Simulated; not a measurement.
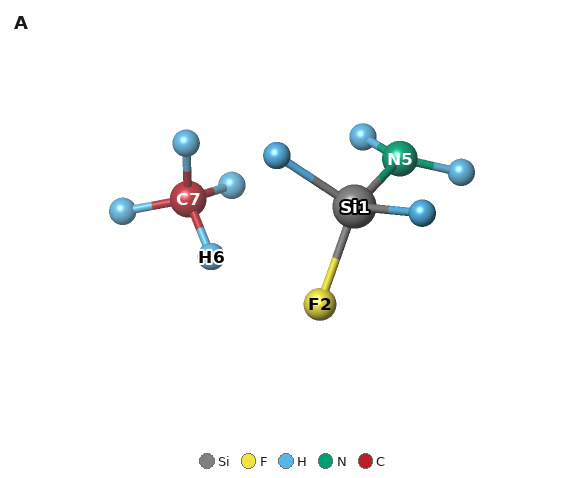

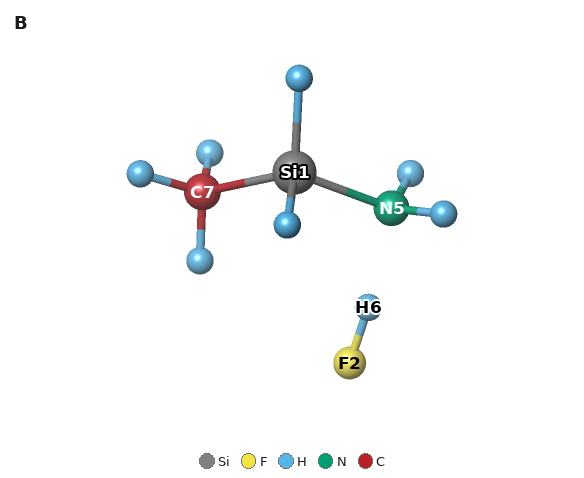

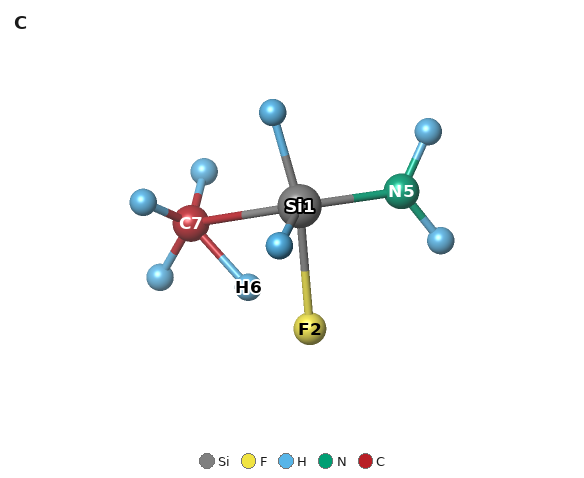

Three stationary points along one reaction path, in mixed order. Sticks follow a distance rule, so a partial bond may show as a full stick or not at all. The species is neutral and a spin singlet. Geometries: PBE0-D4/def2-TZVP; all other levels are single points on them, and energies count from the start as drawn. Program: an electronic-structure code. In CBS estimates cores are frozen, and CCSD(T) − MP2 is taken in the smaller basis.

> Which panel shows the transition state?

C.

> Which bonds form and which break from A to B?

Formed: Si1–C7, F2–H6; broken: Si1–F2, H6–C7. At the saddle point Si1···C7 is 2.10 Å, F2···H6 is 1.20 Å, Si1···F2 is 1.99 Å, H6···C7 is 1.33 Å.

Give the electronic barrier and the reaction energy from A to B in kcal/mol (no zero-point energy) with CCSD(T)/CBS (MP2 limit from def2-TZVPP and def2-QZVPP plus CCSD(T) − MP2).

```
                                                                    level  barrier  reaction energy
CCSD(T)/CBS (MP2 limit from def2-TZVPP and def2-QZVPP plus CCSD(T) − MP2)     70.1            +28.7
```
